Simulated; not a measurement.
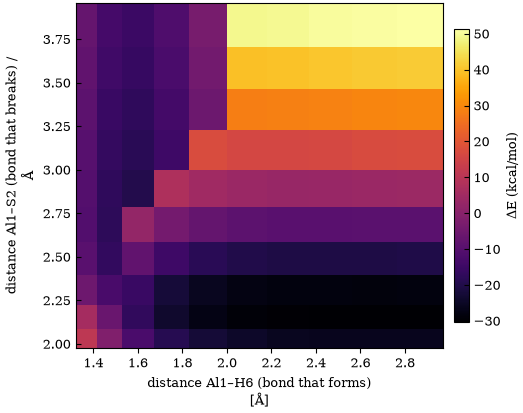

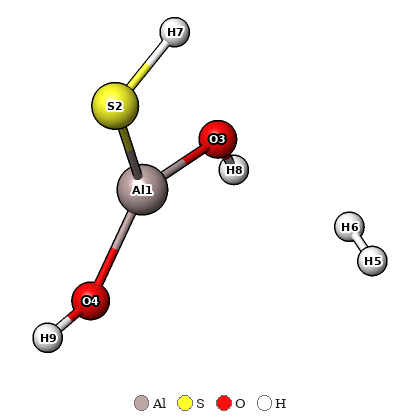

Energy landscape of the reacting system AlH5O2S (fragments AlH₃O₂S + H₂ where the first distance is long, AlH₃O₂ + H₂S where the second is long). 
- The first coordinate is: distance Al1–H6 (bond that forms); the second: distance Al1–S2 (bond that breaks).
- Relaxed at each point: all other coordinates.
- Grid: 10 × 10 points.
- Points are written as (first, second).
- Energies: kcal/mol, counted from a guessed transition structure relaxed with its forming and breaking bonds held.
- Energies and slopes of some neighbouring points disagree (a jump in structure or state, or too coarse a mesh). The reference is spin-restricted, so regions where a bond is pulled apart into radicals lie too high.
- All numbers below come from an electronic-structure code, RKS B3LYP-D4/def2-SVP.

The picture shows one coloured cell a grid point. The second picture is the structure at the lowest point.

Q: Where are the lowest and the highest points?

A: The lowest grid point is at (2.868 Å, 2.149 Å), −30 kcal/mol from a guessed transition structure relaxed with its forming and breaking bonds held. It lies in a valley that leaves the map towards separated partners. Some other grid points that lie below all their computed neighbours, which need not make them true minima: (1.597 Å, 2.897 Å) (11 kcal/mol higher). The highest grid point, (2.868 Å, 3.834 Å), lies 82 kcal/mol above the lowest.

The values on the grid:

| second ↓, first → | 1.368 | 1.464 | 1.597 | 1.748 | 1.912 | 2.087 | 2.272 | 2.464 | 2.663 | 2.868 |
| --- | --- | --- | --- | --- | --- | --- | --- | --- | --- | --- |
| 3.834 | −7 | −13 | −15 | −11 | −3 | 49 | 50 | 50 | 51 | 51 |
| 3.588 | −8 | −14 | −16 | −12 | −4 | 39 | 40 | 40 | 41 | 41 |
| 3.349 | −9 | −15 | −17 | −14 | −6 | 28 | 28 | 29 | 29 | 30 |
| 3.118 | −10 | −16 | −19 | −15 | 17 | 16 | 16 | 16 | 17 | 17 |
| 2.897 | −11 | −17 | −20 | 8 | 5 | 4 | 3 | 3 | 4 | 4 |
| 2.687 | −11 | −18 | 2 | −4 | −7 | −9 | −9 | −9 | −9 | −9 |
| 2.490 | −10 | −17 | −8 | −15 | −18 | −20 | −21 | −21 | −21 | −20 |
| 2.309 | −5 | −13 | −16 | −22 | −26 | −28 | −28 | −28 | −28 | −28 |
| 2.149 | 6 | −6 | −17 | −24 | −27 | −29 | −30 | −30 | −30 | −30 |
| 2.034 | 11 | −1 | −12 | −19 | −23 | −25 | −26 | −26 | −26 | −26 |

The input of one point:

```yaml
crystal:
  periodic: [false, false, false]
  atoms:
    - { symbol: Al, position_ang: [-0.222578, -0.043294, -0.67791] }
    - { symbol: S, position_ang: [1.372769, 1.173744, -1.447254] }
    - { symbol: O, position_ang: [0.196126, -1.556125, -0.017253] }
    - { symbol: O, position_ang: [-1.824531, 0.498603, -0.51851] }
    - { symbol: H, position_ang: [0.35117, 0.648452, 2.23619] }
    - { symbol: H, position_ang: [0.441165, -0.077835, 2.112014] }
    - { symbol: H, position_ang: [2.299531, 0.216669, -1.203206] }
    - { symbol: H, position_ang: [-0.427431, -2.19172, 0.346622] }
    - { symbol: H, position_ang: [-2.186225, 1.331505, -0.830699] }
basis:
  gaussian: { orbitals: def2-SVP }
hamiltonian:
  xc: { name: B3LYP }
  dispersion: d4
output:
  forces: true
relax:
  f_tol: 0.02
  max_steps: 50
  escape_saddle: false
  constraints: [{ distance: [0, 5] }, { distance: [0, 1] }]
scf:
  lower_state_search: "off"
```

Time for the 100 points that were run: 40 min on 1 thread of Arm Neoverse V1, with other jobs on the host.
